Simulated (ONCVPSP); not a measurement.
# Pseudopotential generation for antimony: ONCV, PBE

Aim: build the potential from the settings below, then test how well it stands in for the atom: other configurations, scattering, ghost states and the plane-wave cutoff that it needs.

Program: ONCVPSP 4.0.1. Reference atom: PBE, fully relativistic, spherical and spin-unpolarised. All values are calculated.

### Step 1. The atom and the settings

Typed settings, in words:

```json
{"element": "antimony (Sb, Z = 51)", "type": "optimised norm-conserving Vanderbilt (ONCV)", "frozen core": "[Ar] 3d10", "valence charge": "23", "reference configuration": "4s2 4p6 4d10 5s1.5 5p3.5", "partial waves": "4s+5s: rc 1.55 bohr, ncon 4, nbas 8, qcut 7.3 1/bohr, 2 projectors; 4p+5p: rc 1.40 bohr, ncon 4, nbas 8, qcut 10.4 1/bohr, 2 projectors; 4d: rc 1.05 bohr, ncon 4, nbas 7, qcut 8.7 1/bohr, 2 projectors, debl 1.1 Ha", "local potential": "polynomial inside 0.75 bohr (lpopt 5, dvloc0 6 Ha)", "core correction": "Teter function, fcfact 5.75, rcfact 1.55"}
```

The nodes and maxima of the atom's own shells, from an earlier all-electron run, set the scale for the radii.

All-electron outer shells of the reference configuration (PBE, scalar-relativistic, ld1.x):

```csv
shell,level (eV),outermost node (bohr),outermost maximum (bohr)
3p,-751.14,0.13,0.29
3d,-516.61,–,0.24
4s,-149.58,0.39,0.73
4p,-102.53,0.39,0.76
4d,-34.22,0.38,0.84
5s,-13.24,0.95,1.88
5p,-5.12,1.04,2.32
```

### Step 2. The generation run

The input, Sb.dat:

```
# ATOM AND REFERENCE CONFIGURATION
# atsym  z   nc   nv     iexc    psfile
  Sb 51.00    6    5        4      upf
#
#   n    l    f
    1    0    2.00
    2    0    2.00
    2    1    6.00
    3    0    2.00
    3    1    6.00
    3    2   10.00
    4    0    2.00
    4    1    6.00
    4    2   10.00
    5    0    1.50
    5    1    3.50
#
# PSEUDOPOTENTIAL AND OPTIMIZATION
# lmax
    2
#
#   l,   rc,      ep,       ncon, nbas, qcut
    0    1.55    0.00    4    8    7.30
    1    1.40    0.00    4    8   10.40
    2    1.05    0.00    4    7    8.70
#
# LOCAL POTENTIAL
# lloc, lpopt,  rc(5),   dvloc0
    4    5    0.75    6.00
#
# VANDERBILT-KLEINMAN-BYLANDER PROJECTORs
# l, nproj, debl
    0    2    2.20
    1    2    2.10
    2    2    1.10
#
# MODEL CORE CHARGE
# icmod, fcfact, rcfact
    3    5.75    1.55
#
# LOG DERIVATIVE ANALYSIS
# epsh1, epsh2, depsh
   -7.00    5.00    0.04
#
# OUTPUT GRID
# rlmax, drl
    6.00    0.01
#
# TEST CONFIGURATIONS
# ncnf
    4
# nvcnf
#   n    l    f
    5
    4    0    2.00
    4    1    6.00
    4    2   10.00
    5    0    2.00
    5    1    3.00
#
    5
    4    0    2.00
    4    1    6.00
    4    2   10.00
    5    0    2.00
    5    1    2.00
#
    5
    4    0    2.00
    4    1    6.00
    4    2   10.00
    5    0    2.00
    5    1    1.00
#
    5
    4    0    2.00
    4    1    6.00
    4    2   10.00
    5    0    0.00
    5    1    5.00
#
```

Run with:

```
$ oncvpspr.x < Sb.dat > Sb.out
```

Output in Sb.out (without the consistency checks and plot data):

```text
ONCVPSP  (Optimized Norm-Conservinng Vanderbilt PSeudopotential)
relativistic version 4.0.1

#   n    l    f        energy (Ha)
    1    0    2.00    -1.1129838D+03
    2    0    2.00    -1.6933244D+02
    2    1    6.00    -1.4915877D+02    -1.5841288D+02
    3    0    2.00    -3.3221592D+01
    3    1    6.00    -2.7052024D+01    -2.8759608D+01
    3    2   10.00    -1.8821466D+01    -1.9176313D+01
    4    0    2.00    -5.4920308D+00
    4    1    6.00    -3.6677918D+00    -3.9834192D+00
    4    2   10.00    -1.2378170D+00    -1.2835844D+00
    5    0    1.50    -4.8594458D-01
    5    1    3.50    -1.8107588D-01    -2.0413800D-01

Reference configufation results
  iterations    25
  all-electron total energy (Ha)   -6.48334941D+03

Begin loop to  construct optimized pseudo wave functions
and semi-local pseudopoentials for all angular momenta

Calculating optimized projector #   1

 for l=   0

    Fraction of norm inside rc  0.989958
    Optimizing pswf for qcut=   7.31 a_B^-1,  ecut=  26.74 Ha
    Residual kinetic energy error=  7.99D-06 Ha

    Energy error per electron        Cutoff
         Ha          eV             Ha
         0.01000     0.27211        9.57
         0.00100     0.02721       12.18
         0.00010     0.00272       21.15
         0.00001     0.00027       26.79

Calculating optimized projector #   2

 for l=   0

    Fraction of norm inside rc  0.181357
    Optimizing pswf for qcut=   7.31 a_B^-1,  ecut=  26.74 Ha
    Residual kinetic energy error=  7.45D-05 Ha

    Energy error per electron        Cutoff
         Ha          eV             Ha
         0.01000     0.27211        8.67
         0.00100     0.02721       19.41
         0.00010     0.00272       26.21
         0.00001     0.00027       83.80

Calculating optimized projector #   1

 for l=   1

    Fraction of norm inside rc  0.947127
    Optimizing pswf for qcut=  10.39 a_B^-1,  ecut=  53.95 Ha
    Residual kinetic energy error=  1.10D-07 Ha

    Energy error per electron        Cutoff
         Ha          eV             Ha
         0.01000     0.27211       19.83
         0.00100     0.02721       24.52
         0.00010     0.00272       28.36
         0.00001     0.00027       41.59

Calculating optimized projector #   2

 for l=   1

    Fraction of norm inside rc  0.046727
    Optimizing pswf for qcut=  10.39 a_B^-1,  ecut=  53.95 Ha
    Residual kinetic energy error=  3.22D-07 Ha

    Energy error per electron        Cutoff
         Ha          eV             Ha
         0.01000     0.27211       15.38
         0.00100     0.02721       20.37
         0.00010     0.00272       26.19
         0.00001     0.00027       43.18

Calculating optimized projector #   1

 for l=   1

    Fraction of norm inside rc  0.958102
    Optimizing pswf for qcut=  10.39 a_B^-1,  ecut=  53.95 Ha
    Residual kinetic energy error=  5.44D-08 Ha

    Energy error per electron        Cutoff
         Ha          eV             Ha
         0.01000     0.27211       22.05
         0.00100     0.02721       27.39
         0.00010     0.00272       31.84
         0.00001     0.00027       35.25

Calculating optimized projector #   2

 for l=   1

    Fraction of norm inside rc  0.055330
    Optimizing pswf for qcut=  10.39 a_B^-1,  ecut=  53.95 Ha
    Residual kinetic energy error=  3.28D-07 Ha

    Energy error per electron        Cutoff
         Ha          eV             Ha
         0.01000     0.27211       16.85
         0.00100     0.02721       22.36
         0.00010     0.00272       26.90
         0.00001     0.00027       41.26

WARNING wellstate: negative energy specified for n= 5 l=  2
WARNING scattering state with energy  0.25000000
WARNING will be used for the first projector

   Wellstate for l =  2  n =  5 kap= -3
     eigenvalue =   0.2500
     asymptotic potential =   0.7500
     half-point radius =  5.7135

Calculating optimized projector #   1

 for l=   2

    Fraction of norm inside rc  0.581491
    Optimizing pswf for qcut=   8.69 a_B^-1,  ecut=  37.73 Ha
    Residual kinetic energy error=  6.82D-03 Ha

    Energy error per electron        Cutoff
         Ha          eV             Ha
         0.01000     0.27211       36.18
         0.00100     0.02721       75.48
         0.00010     0.00272      145.60
         0.00001     0.00027      167.65

Calculating optimized projector #   2

 for l=   2

    Fraction of norm inside rc  0.031134
    Optimizing pswf for qcut=   8.69 a_B^-1,  ecut=  37.73 Ha
    Residual kinetic energy error=  6.72D-04 Ha

    Energy error per electron        Cutoff
         Ha          eV             Ha
         0.01000     0.27211       25.78
         0.00100     0.02721       36.26
         0.00010     0.00272       45.80
         0.00001     0.00027      113.19

   Wellstate for l =  2  n =  5 kap=  2
     eigenvalue =  -0.1836

Calculating optimized projector #   1

 for l=   2

    Fraction of norm inside rc  0.593932
    Optimizing pswf for qcut=   8.69 a_B^-1,  ecut=  37.73 Ha
    Residual kinetic energy error=  7.93D-03 Ha

    Energy error per electron        Cutoff
         Ha          eV             Ha
         0.01000     0.27211       36.84
         0.00100     0.02721       82.54
         0.00010     0.00272      147.61
         0.00001     0.00027      169.45

Calculating optimized projector #   2

 for l=   2

    Fraction of norm inside rc  0.030595
[... 136 lines left out ...]

Ghost test for J = L + 1/2

 Testing for bound ghosts
   n   l    E NL Schr. Eq   E Basis Diag.   E Cutoff

   1   0       -5.492026       -5.491989    109.60
   2   0       -0.485942       -0.471038    109.60

   2   1       -3.667790       -3.667778    153.99
   3   1       -0.181069       -0.078488    153.99

   3   2       -1.237854       -1.233601    231.24

 Testing for highly-localized positive-energy ghosts
       l    <radius>/rc     E Basis Diag.   E Cutoff

       0        0.415144        2.989554    109.60  WARNING - GHOST(+)

Ghost test for J = L - 1/2

 Testing for bound ghosts
   n   l    E NL Schr. Eq   E Basis Diag.   E Cutoff

   1   0       -5.492026       -5.491989    109.60
   2   0       -0.485942       -0.471038    109.60

   2   1       -3.983412       -3.983399    153.99
   3   1       -0.204117       -0.115981    153.99

   3   2       -1.283506       -1.279717    231.24

 Testing for highly-localized positive-energy ghosts
       l    <radius>/rc     E Basis Diag.   E Cutoff

       0        0.415144        2.989554    109.60  WARNING - GHOST(+)

Test configuration 0

   n   l kap    f        eae           eps        diff
   1   0  -1  2.0000-1112.98378269
   2   0  -1  2.0000 -169.33244244
   2   1  -2  4.0000 -149.15877255
   2   1   1  2.0000 -158.41287618
   3   0  -1  2.0000  -33.22159247
   3   1  -2  4.0000  -27.05202428
   3   1   1  2.0000  -28.75960803
   3   2  -3  6.0000  -18.82146571
   3   2   2  4.0000  -19.17631277
   4   0  -1  2.0000   -5.49203076   -5.49202605    4.71E-06
   4   1  -2  4.0000   -3.66779181   -3.66779010    1.72E-06
   4   1   1  2.0000   -3.98341925   -3.98341237    6.88E-06
   4   2  -3  6.0000   -1.23781701   -1.23785381   -3.68E-05
   4   2   2  4.0000   -1.28358441   -1.28350580    7.86E-05
   5   0  -1  1.5000   -0.48594458   -0.48594235    2.22E-06
   5   1  -2  2.3333   -0.18107588   -0.18106915    6.73E-06
   5   1   1  1.1667   -0.20413800   -0.20411726    2.07E-05

    Total energies and differences
      AE_ref= -6.48334941E+03  AE_tst= -6.48334941E+03  dif=  0.00E+00
      PS_ref= -2.42416253E+02  PS_tst= -2.42416253E+02  dif= -7.96E-13
      PSP excitation error=  7.96E-13

Test configuration 1

   n   l kap    f        eae           eps        diff
   1   0  -1  2.0000-1112.95609502
   2   0  -1  2.0000 -169.30541960
   2   1  -2  4.0000 -149.13180808
   2   1   1  2.0000 -158.38590955
   3   0  -1  2.0000  -33.19425364
   3   1  -2  4.0000  -27.02470061
   3   1   1  2.0000  -28.73228212
   3   2  -3  6.0000  -18.79417773
   3   2   2  4.0000  -19.14902710
   4   0  -1  2.0000   -5.46482103   -5.46387093    9.50E-04
   4   1  -2  4.0000   -3.64075714   -3.64059317    1.64E-04
   4   1   1  2.0000   -3.95632312   -3.95606863    2.54E-04
   4   2  -3  6.0000   -1.21191023   -1.21204562   -1.35E-04
   4   2   2  4.0000   -1.25759267   -1.25760444   -1.18E-05
   5   0  -1  2.0000   -0.47108280   -0.47100536    7.74E-05
   5   1  -2  2.0000   -0.17049541   -0.17049433    1.07E-06
   5   1   1  1.0000   -0.19282874   -0.19281000    1.87E-05

    Total energies and differences
      AE_ref= -6.48334941E+03  AE_tst= -6.48349700E+03  dif= -1.48E-01
      PS_ref= -2.42416253E+02  PS_tst= -2.42563827E+02  dif= -1.48E-01
      PSP excitation error= -1.53E-05

Test configuration 2

   n   l kap    f        eae           eps        diff
   1   0  -1  2.0000-1113.27269565
   2   0  -1  2.0000 -169.62049630
   2   1  -2  4.0000 -149.44704571
   2   1   1  2.0000 -158.70121245
   3   0  -1  2.0000  -33.50874947
   3   1  -2  4.0000  -27.33920117
   3   1   1  2.0000  -29.04681018
   3   2  -3  6.0000  -19.10866155
   3   2   2  4.0000  -19.46351889
   4   0  -1  2.0000   -5.77829489   -5.77736275    9.32E-04
   4   1  -2  4.0000   -3.95413078   -3.95396188    1.69E-04
   4   1   1  2.0000   -4.26974342   -4.26948176    2.62E-04
   4   2  -3  6.0000   -1.52433309   -1.52444393   -1.11E-04
   4   2   2  4.0000   -1.57010612   -1.57009277    1.33E-05
   5   0  -1  2.0000   -0.75802866   -0.75792629    1.02E-04
   5   1  -2  1.3333   -0.43227021   -0.43225680    1.34E-05
   5   1   1  0.6667   -0.45936850   -0.45933272    3.58E-05

    Total energies and differences
      AE_ref= -6.48334941E+03  AE_tst= -6.48319074E+03  dif=  1.59E-01
      PS_ref= -2.42416253E+02  PS_tst= -2.42257585E+02  dif=  1.59E-01
      PSP excitation error= -3.19E-06

Test configuration 3

   n   l kap    f        eae           eps        diff
   1   0  -1  2.0000-1113.64382693
   2   0  -1  2.0000 -169.98851904
   2   1  -2  4.0000 -149.81537654
   2   1   1  2.0000 -159.06967273
   3   0  -1  2.0000  -33.87557676
   3   1  -2  4.0000  -27.70603361
   3   1   1  2.0000  -29.41370294
   3   2  -3  6.0000  -19.47547129
   3   2   2  4.0000  -19.83034583
   4   0  -1  2.0000   -6.14282163   -6.14214558    6.76E-04
   4   1  -2  4.0000   -4.31834030   -4.31820577    1.35E-04
   4   1   1  2.0000   -4.63408945   -4.63387509    2.14E-04
   4   2  -3  6.0000   -1.88641549   -1.88646455   -4.91E-05
   4   2   2  4.0000   -1.93237433   -1.93229960    7.47E-05
   5   0  -1  2.0000   -1.08064691   -1.08052818    1.19E-04
   5   1  -2  0.6667   -0.72792645   -0.72789487    3.16E-05
   5   1   1  0.3333   -0.76009726   -0.76003821    5.90E-05

    Total energies and differences
      AE_ref= -6.48334941E+03  AE_tst= -6.48260316E+03  dif=  7.46E-01
      PS_ref= -2.42416253E+02  PS_tst= -2.41670030E+02  dif=  7.46E-01
      PSP excitation error=  2.81E-05

Test configuration 4

   n   l kap    f        eae           eps        diff
   1   0  -1  2.0000-1113.06271640
   2   0  -1  2.0000 -169.40944948
   2   1  -2  4.0000 -149.23557756
   2   1   1  2.0000 -158.48968077
   3   0  -1  2.0000  -33.29963607
   3   1  -2  4.0000  -27.13001922
   3   1   1  2.0000  -28.83760831
   3   2  -3  6.0000  -18.89935390
   3   2   2  4.0000  -19.25419321
   4   0  -1  2.0000   -5.56966710   -5.57287151   -3.20E-03
   4   1  -2  4.0000   -3.74485722   -3.74551769   -6.60E-04
   4   1   1  2.0000   -4.06068497   -4.06161654   -9.32E-04
   4   2  -3  6.0000   -1.31143741   -1.31127924    1.58E-04
   4   2   2  4.0000   -1.35746082   -1.35721479    2.46E-04
   5   0  -1  0.0000   -0.52717703   -0.52717703    0.00E+00
   5   1  -2  3.3333   -0.21054428   -0.21055070   -6.42E-06
   5   1   1  1.6667   -0.23562754   -0.23563682   -9.29E-06

    Total energies and differences
      AE_ref= -6.48334941E+03  AE_tst= -6.48289515E+03  dif=  4.54E-01
      PS_ref= -2.42416253E+02  PS_tst= -2.41961766E+02  dif=  4.54E-01
      PSP excitation error= -2.25E-04
```

It took 5 s on 1 thread, shared host.

The projector energies used in the d channel were -1.238, 0.250 Ha (j = l + 1/2); the program set a typed value aside.

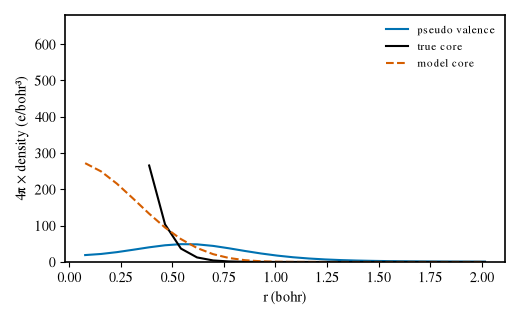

Valence density, true core and model core. The true core is left out near the nucleus, where the program caps it.

### Step 3. Transferability, from the output's test configurations

Energies count from the reference configuration 4s2 4p6 4d10 5s1.5 5p3.5; the error is all-electron less pseudo.

| valence configuration | charge | ΔE all-electron (eV) | error AE − PS (meV) |
| --- | --- | --- | --- |
| 4s2 4p6 4d10 5s2 5p3 | 0 | -4.016 | -0.4 |
| 4s2 4p6 4d10 5s2 5p2 | +1 | 4.317 | -0.1 |
| 4s2 4p6 4d10 5s2 5p1 | +2 | 20.307 | +0.8 |
| 4s2 4p6 4d10 5s0 5p5 | 0 | 12.361 | -6.1 |

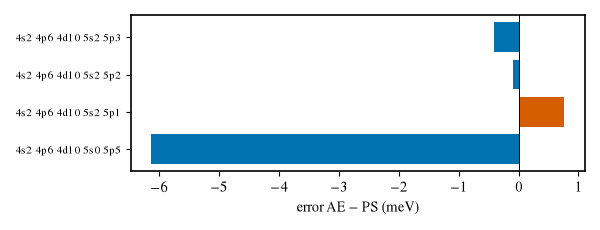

Error of the potential in each test configuration.

### Step 4. Logarithmic derivatives

Taken from the files of the generation run. The phase is arctan(r·R′/R) of the radial function R, unwrapped, with energies in Ha. A pole is an energy at which the radial function vanishes at the test radius. The pseudo phase is shifted by a multiple of π to meet the all-electron one at the reference energy. Levels narrower than the energy grid can be missing from the poles. The last column is the largest difference on the grid between −0.5 and +0.5 Ha.

```tsv
channel	radius (bohr)	reference (Ha)	poles AE	poles PS	window around the reference with phases within 0.05 rad (Ha)	largest difference near zero (rad)
s	1.58	-0.49	-5.34, 4.85	-5.34, 2.82	below 2.6	0.002
p3/2	1.42	-0.18	-3.08	-3.08	the whole range	0.000
p1/2	1.42	-0.20	-3.49	-3.49	the whole range	0.000
d5/2	1.07	-1.24	2.72	2.71	the whole range	0.000
d3/2	1.07	-1.28	2.57	2.57	the whole range	0.000
```

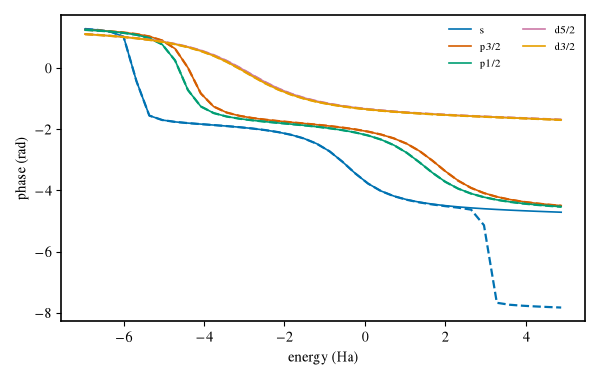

Phases by channel: all-electron solid, pseudo dashed.

### Step 5. Plane-wave cutoff and ghosts

From the same output: the cutoffs (Ha) at which the residual kinetic energy of the hardest occupied pseudo-wave falls to 1 and 0.1 mHa per electron are 83 Ha and 148 Ha.

The program's own ghost test: no bound ghost flagged; GHOST(+) flagged for s at 81.3 eV.

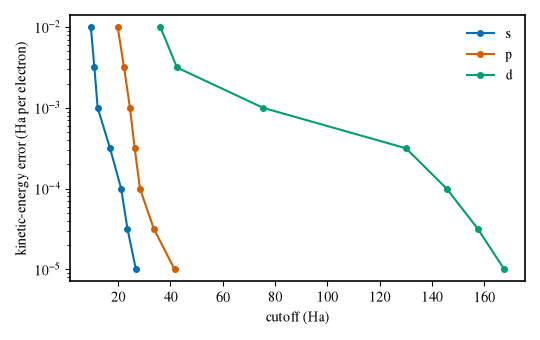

Convergence profile of the first projector's wave in each channel.

### Step 6. Results

```
                                                quantity                               value
  cutoffs for 1 and 0.1 mHa per electron, occupied waves                    83 Ha and 148 Ha
                                            bound ghosts                          none found
                                          GHOST(+) flags                          s at 81 eV
                            largest test error (AE − PS)  -6.1 meV, for 4s2 4p6 4d10 5s0 5p5
largest phase difference near zero energy, channels read                           0.002 rad
 rms error of d²Exc/dn², without and with the model core                   8.07 and 2.85 mHa
                 projector energies reset by the program                 d: -1.238, 0.250 Ha
```

The worst unpolarised test, 4s2 4p6 4d10 5s0 5p5, is off by 6.1 meV on 12.4 eV; by total energies transferability rates as good. By its cutoff, 83 Ha for the looser tolerance, it is very hard. At the looser tolerance the 4d wave is the slowest; 4p needs 27 Ha. The program's ghost test flags no bound state. Near zero energy the phases of the channels with partial waves agree within 0.002 rad. The program also flags highly localised states, GHOST(+) (s). All of this concerns the isolated atom, not yet a solid.
